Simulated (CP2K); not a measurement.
# SiNH4O− (SMILES N[SiH-]O), step by step

We compute a structure relaxation (AM1), then a short trajectory (AM1) of SiNH4O−. 

The results are computed with CP2K 2026.2.

3 further runs of the same task are left out: 3 set aside as unsound or not needed.

**1. Starting point**

The species is SiNH4O− (7 atoms), meant as a singlet with charge -1. SMILES: `N[SiH-]O`. Geometry: relaxed at GFN2-xTB. This is one conformer, not always the lowest. The run starts from this shape.

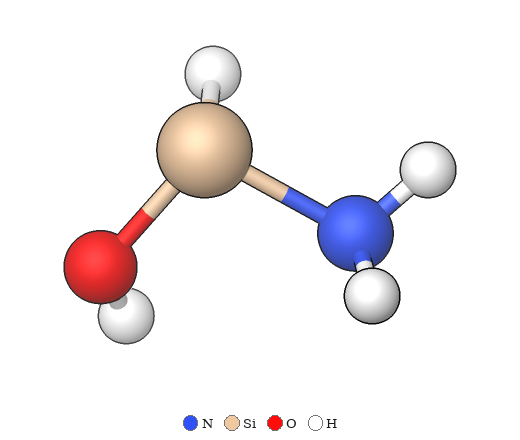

The structure, seen from a chosen angle (nitrogen blue, silicon light orange, oxygen red, hydrogen white).

**2. A structure relaxation at AM1 (run 1)**

File molecule.xyz:

```xyz
7

N     -0.940250     0.080330    -0.489950
Si     0.408150     0.625000     0.628660
O      1.725490    -0.181570    -0.074880
H     -0.881470     0.565790    -1.381210
H     -1.837290     0.339730    -0.090590
H      0.007340    -0.353090     1.768080
H      1.518040    -1.076200    -0.360110
```

File gas.inp:

```
&FORCE_EVAL
  METHOD QUICKSTEP
  &DFT
    CHARGE -1
    # Quickstep
    &QS
      METHOD AM1
      EPS_DEFAULT 1.0E-10
      &SE
        &COULOMB
          CUTOFF [angstrom] 50
          RC_RANGE [angstrom] 0
        &END
        &EXCHANGE
          CUTOFF [angstrom] 50
          RC_RANGE [angstrom] 0
        &END
      &END
    &END
    &POISSON
      PERIODIC NONE
      POISSON_SOLVER ANALYTIC
    &END
    &SCF
      SCF_GUESS ATOMIC
      EPS_SCF 1.0E-07
      MAX_SCF 100
      ADDED_MOS 2
      &DIAGONALIZATION
        ALGORITHM STANDARD
      &END
      &MIXING
        METHOD DIRECT_P_MIXING
        ALPHA 0.4
      &END
    &END
    &PRINT
      &MOMENTS
        PERIODIC F
        REFERENCE COM
        MAX_MOMENT 1
      &END
      &MULLIKEN OFF
      &END
      &HIRSHFELD OFF
      &END
    &END
  &END
  # structure
  &SUBSYS
    # vacuum box
    &CELL
      ABC 19.6 17.7 19.1
      PERIODIC NONE
    &END
    &TOPOLOGY
      COORD_FILE_NAME molecule.xyz
      COORD_FILE_FORMAT XYZ
      &CENTER_COORDINATES
      &END
    &END
  &END
&END

&MOTION
  &GEO_OPT
    OPTIMIZER BFGS
    MAX_ITER 100
    MAX_FORCE 4.5E-04
    RMS_FORCE 3.0E-04
  &END
  &PRINT
    &TRAJECTORY
      &EACH
        GEO_OPT 1
      &END
    &END
    &FORCES ON
      &EACH
        GEO_OPT 1
      &END
    &END
    &RESTART OFF
    &END
    &RESTART_HISTORY OFF
    &END
  &END
&END

&GLOBAL
  PROJECT_NAME gas
  RUN_TYPE GEO_OPT
  PRINT_LEVEL LOW
&END
```

Started as:

```console
$ OMP_NUM_THREADS=1 cp2k.psmp -i gas.inp > gas.out 2>&1
```

Standard output:

```text
CP2K| version string:                                       CP2K version 2026.2
[...]
 GLOBAL| Method name                                                        CP2K
[...]
 GLOBAL| Run type                                                        GEO_OPT
[...]
                             - Atoms:                                          7
[...]
                             - Spherical basis functions:                     16
[...]
 Number of electrons:                                                         20
[...]
     1 P_Mix/Diag. 0.40E+00    0.0     0.78565028       -20.4793351109 -2.05E+01
[...]
  *** SCF run converged in    24 steps ***
[...]
 ENERGY| Total FORCE_EVAL ( QS ) energy [hartree]            -24.535744061441875
[...]
 OPT| Step number                                                              0
[...]
 OPT| Total energy [hartree]                                      -24.5357440614
[...]
 OPT| Step number                                                             42
[...]
 OPT| Total energy [hartree]                                      -24.5612186940
[...]
 OPT| Step number                                                             43
[...]
 OPT| Total energy [hartree]                                      -24.5612193232
[...]
 ***                    GEOMETRY OPTIMIZATION COMPLETED                      ***
[...]
    15 DIIS/Diag.  0.40E-07    0.0     0.00000006       -24.5612193232 -6.75E-14
  *** SCF run converged in    15 steps ***
  Core-core repulsion energy [eV]:                            878.19604127259618
  Core Hamiltonian energy [eV]:                             -1124.73541141776536
  Two-electron integral energy [eV]:                         -843.61079368924550
  Electronic energy [eV]:                                   -1546.54080826238805
  Total energy [eV]:                                         -668.34476698979199
  Atomic reference energy [eV]:                               664.31523927697867
  Heat of formation [kcal/mol]:                               -92.92312392357532
[...]
 SE_DIPOLE| Moment [Debye]          2.43305905       2.34880230       1.68234223
 SE_DIPOLE| Derivative [a.u.]       0.00000000       0.00000000       0.00000000
 ENERGY| Total FORCE_EVAL ( QS ) energy [hartree]            -24.561219323241488
[...]
```

Wall time 2.8 s (1 thread of Intel Xeon Platinum 8259CL at 2.50GHz (Skylake/Cascade Lake), shared host); peak memory 0.18 GiB.

The path in brief:

```tsv
step	energy from the first frame kept (eV)	largest force (eV/Å)
1	0.0000	1.9527
3	-0.1028	0.2509
5	-0.1078	0.1262
7	-0.1147	0.2578
9	-0.1222	0.3543
11	-0.1195	2.3690
13	-0.1792	0.3069
15	0.3076	8.0914
17	0.4330	8.4056
19	-0.2266	3.6801
21	-0.3373	0.3867
23	-0.3528	0.7924
25	-0.3878	0.3203
27	-0.3969	0.7154
29	-0.4030	0.1621
31	-0.4056	0.1694
33	-0.4084	0.2467
35	-0.4131	0.1665
37	-0.4139	0.0334
39	-0.4146	0.0863
41	-0.4152	0.0363
43	-0.4153	0.0099
44	-0.4153	0.0099
```

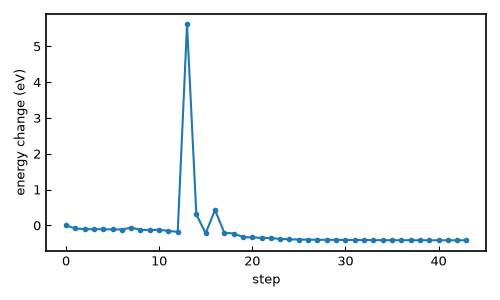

Energy along the run.

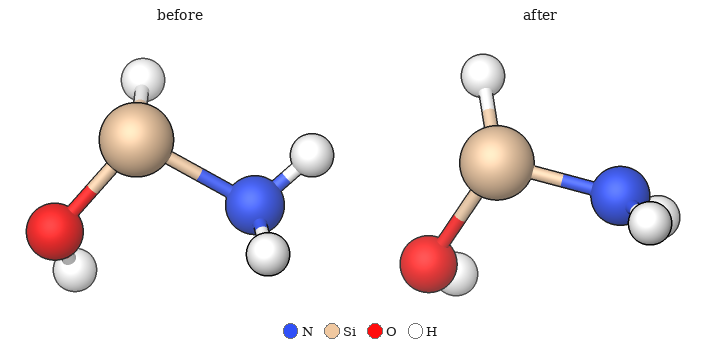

Before and after, at one scale.

After the run. Bond lengths: N1–Si2 1.715 Å, Si2–O3 1.810 Å, N1–H4 0.984 Å, N1–H5 0.984 Å, Si2–H6 1.481 Å, O3–H7 0.948 Å. Angles: N1–Si2–O3 108.3°, N1–Si2–H6 110.6°, O3–Si2–H6 105.6°, Si2–N1–H4 121.7°, Si2–N1–H5 122.4°, Si2–O3–H7 107.3°, H4–N1–H5 110.8°.

**3. A short trajectory at AM1 (NVT dynamics, thermostat NOSE) (run 2)**

File molecule.xyz:

```xyz
7

N      8.866877     9.590236     8.990826
Si    10.351423     9.658898     9.846086
O     11.493464     8.467741     9.101774
H      8.646361    10.239259     8.284904
H      8.373518     8.748736     8.857872
H     10.168434     9.212922    11.246655
H     11.091204     7.611332     9.167735
```

File molecule.inp:

```
&FORCE_EVAL
    METHOD QS
    &DFT
        CHARGE -1
        &QS
            METHOD AM1
            EPS_DEFAULT 1.0E-10
            &SE
                &COULOMB
                    CUTOFF [angstrom] 50
                    RC_RANGE [angstrom] 0
                &END COULOMB
                &EXCHANGE
                    CUTOFF [angstrom] 50
                    RC_RANGE [angstrom] 0
                &END EXCHANGE
            &END SE
        &END QS
        # cluster boundary conditions
        &POISSON
            PERIODIC NONE
            POISSON_SOLVER ANALYTIC
        &END POISSON
        # self-consistent field
        &SCF
            SCF_GUESS ATOMIC
            EPS_SCF 1.0E-07
            MAX_SCF 100
            ADDED_MOS 2
            &DIAGONALIZATION
                ALGORITHM STANDARD
            &END DIAGONALIZATION
            &MIXING
                METHOD DIRECT_P_MIXING
                ALPHA 0.4
            &END MIXING
        &END SCF
        &PRINT
            &MOMENTS
                PERIODIC F
                REFERENCE COM
                MAX_MOMENT 1
            &END MOMENTS
            &MULLIKEN OFF
            &END MULLIKEN
            &HIRSHFELD OFF
            &END HIRSHFELD
        &END PRINT
    &END DFT
    &SUBSYS
        &CELL
            ABC 19.1 18.6 19
            PERIODIC NONE
        &END CELL
        &TOPOLOGY
            COORD_FILE_NAME molecule.xyz
            COORD_FILE_FORMAT XYZ
            &CENTER_COORDINATES
            &END CENTER_COORDINATES
        &END TOPOLOGY
    &END SUBSYS
&END FORCE_EVAL

&MOTION
    &MD
        ENSEMBLE NVT
        STEPS 50
        TIMESTEP 1
        TEMPERATURE 500
        &THERMOSTAT
            TYPE NOSE
            REGION GLOBAL
            &NOSE
                LENGTH 3
                TIMECON [fs] 50
            &END NOSE
        &END THERMOSTAT
    &END MD
    &PRINT
        &TRAJECTORY
            &EACH
                MD 1
            &END EACH
        &END TRAJECTORY
        &FORCES ON
            &EACH
                MD 1
            &END EACH
        &END FORCES
        &RESTART OFF
        &END RESTART
        &RESTART_HISTORY OFF
        &END RESTART_HISTORY
    &END PRINT
&END MOTION

&GLOBAL
    PROJECT molecule
    RUN_TYPE MD
    PRINT_LEVEL LOW
    SEED 8227
&END GLOBAL
```

Started as:

```console
$ OMP_NUM_THREADS=1 cp2k.psmp molecule.inp > molecule.out
```

Standard output:

```text
CP2K| version string:                                       CP2K version 2026.2
[...]
 GLOBAL| Method name                                                        CP2K
[...]
 GLOBAL| Run type                                                             MD
[...]
                             - Atoms:                                          7
[...]
                             - Spherical basis functions:                     16
[...]
 Number of electrons:                                                         20
[...]
     1 P_Mix/Diag. 0.40E+00    0.0     0.76496376       -20.4382541389 -2.04E+01
[...]
  *** SCF run converged in    23 steps ***
[...]
 ENERGY| Total FORCE_EVAL ( QS ) energy [hartree]            -24.561219323251830
[...]
 MD| Step number                                                               1
[...]
    15 DIIS/Diag.  0.40E-07    0.0     0.00000005       -24.5556859634 -3.55E-14
  *** SCF run converged in    15 steps ***
  Core-core repulsion energy [eV]:                            877.22414491522727
  Core Hamiltonian energy [eV]:                             -1122.96894903437192
  Two-electron integral energy [eV]:                         -844.89878498276096
  Electronic energy [eV]:                                   -1545.41834152575234
  Total energy [eV]:                                         -668.19419661052518
  Atomic reference energy [eV]:                               664.31523927697867
  Heat of formation [kcal/mol]:                               -89.45088821532225
[...]
 SE_DIPOLE| Moment [Debye]          2.39791752       2.00052104       1.99575869
 SE_DIPOLE| Derivative [a.u.]       0.00009853      -0.00029438      -0.00016467
 ENERGY| Total FORCE_EVAL ( QS ) energy [hartree]            -24.555685963377833
[...]
 MD| Temperature [K]                             285.536822           250.701128
[...]
```

It took 3.3 s on 1 thread of Intel Xeon Platinum 8259CL at 2.50GHz (Skylake/Cascade Lake), shared host; peak memory 0.19 GiB.

Step by step:

```tsv
step	potential energy change (eV)	largest force (eV/Å)	temperature (K)
0	0.0000	0.0099	500
3	0.1771	3.4298	236
6	0.1384	2.1636	278
9	0.1077	2.3297	313
12	0.2396	2.6806	123
15	0.1283	1.8996	278
18	0.1048	1.4755	309
21	0.1855	2.7227	198
24	0.1523	1.4471	236
27	0.1595	2.0008	225
30	0.1967	2.7466	182
33	0.1463	2.0552	250
36	0.1090	2.2909	311
39	0.1695	2.7137	236
42	0.1266	1.8720	295
45	0.1383	2.4386	288
48	0.1990	3.1872	212
50	0.1506	2.3186	286
```

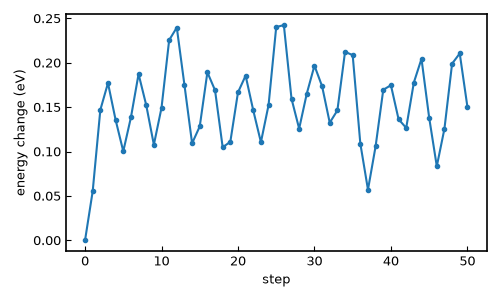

Energy along the run.

**4. Outcome**

| quantity | value |
| --- | --- |
| run 1, AM1: total energy at the end | -24.56122 Eh |
| run 1, AM1: heat of formation | -92.9 kcal/mol |
| run 2, AM1: potential energy of the last frame | -24.55569 Eh |

In words: The optimisation (run 1, AM1) took 43 steps. The run spans only 50 fs, so it is not equilibrated: the temperature averages 244 K over its second half, against 500 K at the start, as kinetic energy flows into the vibrations of a start near a minimum.
